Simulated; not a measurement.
# Nd⁴⁺ in [Xe] 4f1 5d1: an all-electron calculation

What are the levels of the neodymium ion Nd4+, how large are its shells, and how does its energy divide?

The numbers are computed with a radial shooting solver on a logarithmic mesh, Libxc functionals (Dirac Kohn-Sham, exchange-only LDA, spin-unpolarised, spherical densities, finite nucleus; open shells are shared between the two j in proportion to 2j + 1), except any that are marked as measured or tabulated.

### Step 1. Starting point

- element: neodymium (Z = 60)
- charge: +4
- electrons: 56
- configuration: [Xe] 4f1 5d1
- nuclear rms radius: 4.9123 fm

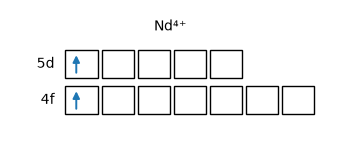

The shells outside the core, filled by Hund's rule for the drawing.

In the logs a row gives level, spin channel, occupation and eigenvalue; Etot, Ekin, Encl (electron-nucleus), Eh (Hartree) and Exc are energies, all in hartree; err is the last residual, it the number of iterations.

### Step 2. The run

The run's settings:

```text
Z 60
configuration [Xe] 4f1 5d1
relativity Dirac
functional lda,
spin unpolarised
j_filling average
nucleus finite rms 4.9123 fm
c 137.035999084
```

The program printed:

```text
1s1/2   1   2.0000       -1593.82413117
2s1/2   1   2.0000        -259.55575608
2p1/2   1   2.0000        -245.77383400
2p3/2   1   4.0000        -226.69404252
3s1/2   1   2.0000         -58.12601477
3p1/2   1   2.0000         -52.22578480
3p3/2   1   4.0000         -48.42189860
3d3/2   1   4.0000         -38.09807173
3d5/2   1   6.0000         -37.27598304
4s1/2   1   2.0000         -13.29071496
4p1/2   1   2.0000         -11.05363755
4p3/2   1   4.0000         -10.20327490
4d3/2   1   4.0000          -6.50521735
4d5/2   1   6.0000          -6.35160365
4f5/2   1   0.4286          -2.06881644
4f7/2   1   0.5714          -2.04816882
5s1/2   1   2.0000          -3.14182958
5p1/2   1   2.0000          -2.46981088
5p3/2   1   4.0000          -2.32034027
5d3/2   1   0.4000          -1.37035807
5d5/2   1   0.6000          -1.35155553
Etot -9613.248620982062
Ekin 10369.104440552364
Encl -23383.782799237655
Eh 3609.5440272273177
Exc -208.11428952408906
err 8.41737848534873e-10
it 14
```

### Step 3. Shells

Radial moments (bohr):

```csv
level,occupation,energy (eV),<r>,outermost maximum (interpolated),90 % within,nodes
1s1/2,2,-43370,0.02365,0.0151,0.0427,0
2s1/2,2,-7062.9,0.1006,0.0857,0.156,1
2p1/2,2,-6687.8,0.08426,0.0651,0.139,0
2p3/2,4,-6168.7,0.09068,0.0706,0.147,0
3s1/2,2,-1581.7,0.2664,0.244,0.391,2
3p1/2,2,-1421.1,0.2560,0.231,0.385,1
3p3/2,4,-1317.6,0.2684,0.243,0.402,1
3d3/2,4,-1036.7,0.2397,0.194,0.375,0
3d5/2,6,-1014.3,0.2436,0.197,0.380,0
4s1/2,2,-361.66,0.6035,0.564,0.866,3
4p1/2,2,-300.78,0.6182,0.571,0.899,2
4p3/2,4,-277.65,0.6455,0.596,0.938,2
4d3/2,4,-177.02,0.6869,0.609,1.03,1
4d5/2,6,-172.84,0.6962,0.617,1.04,1
5s1/2,2,-85.494,1.374,1.26,1.96,4
5p1/2,2,-67.207,1.500,1.36,2.16,3
5p3/2,4,-63.140,1.567,1.42,2.25,3
4f5/2,0.428571,-56.295,0.8534,0.621,1.40,0
4f7/2,0.571429,-55.734,0.8594,0.625,1.41,0
5d3/2,0.4,-37.289,1.986,1.74,2.92,2
5d5/2,0.6,-36.778,2.011,1.76,2.95,2
```

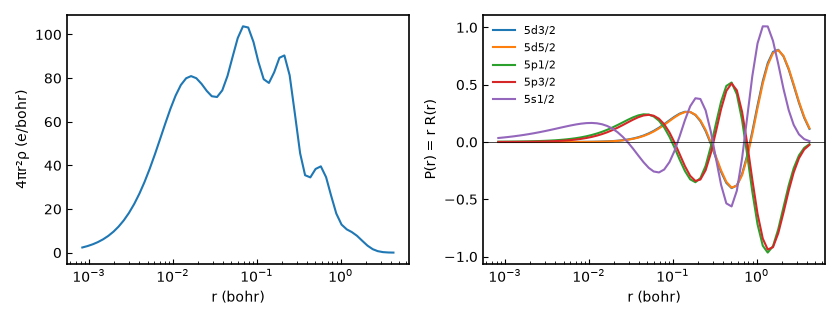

Radial density (left) and radial functions of outer levels (right).

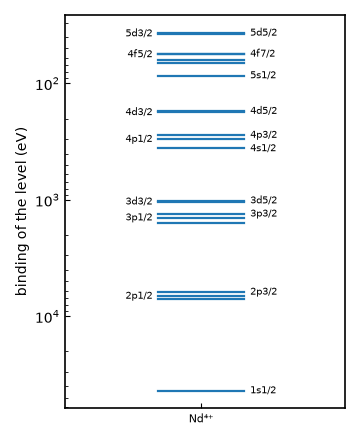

Level scheme on a logarithmic scale; filled levels blue, empty ones red.

Slater integrals of the outer shells (eV):

```
integral        shells   value
      F0  5d5/2, 5d5/2  12.179
      F2  5d5/2, 5d5/2   6.506
      F4  5d5/2, 5d5/2   4.389
      F0  5d5/2, 5d3/2  12.255
      F2  5d5/2, 5d3/2   6.543
      F4  5d5/2, 5d3/2   4.413
      G0  5d5/2, 5d3/2  12.243
      G2  5d5/2, 5d3/2   6.540
      G4  5d5/2, 5d3/2   4.412
      F0  5d5/2, 4f7/2  15.233
```

X-ray form factor f at sin θ/λ (1/Å): 0.05: 55.34, 0.15: 50.82, 0.25: 44.51, 0.4: 36.33, 0.6: 28.89, 1: 19.63, 1.5: 14.30.

### Step 4. Summary of results

```
                        quantity                   value
                    total energy      -9613.2486 hartree
exchange-correlation share of it                  2.16 %
                            −T/E                  1.0786
          highest occupied level       5d5/2, -36.778 eV
    most extended occupied level  5d5/2, <r> = 2.01 bohr
 radius at density 0.001 e/bohr³               3.40 bohr
    maxima of the radial density                       4
```

The radial density shows 4 maxima for 5 occupied principal shells; where shells overlap, one shows as a shoulder or not at all. Relativity lifts −T/E to 1.079. This is not the tabulated ground configuration, so its levels and sizes aren't those of the ground state, and no measured value stands beside it.

Cost: the run behind this took 0.14 s (wall time) on one thread (processor not recorded).
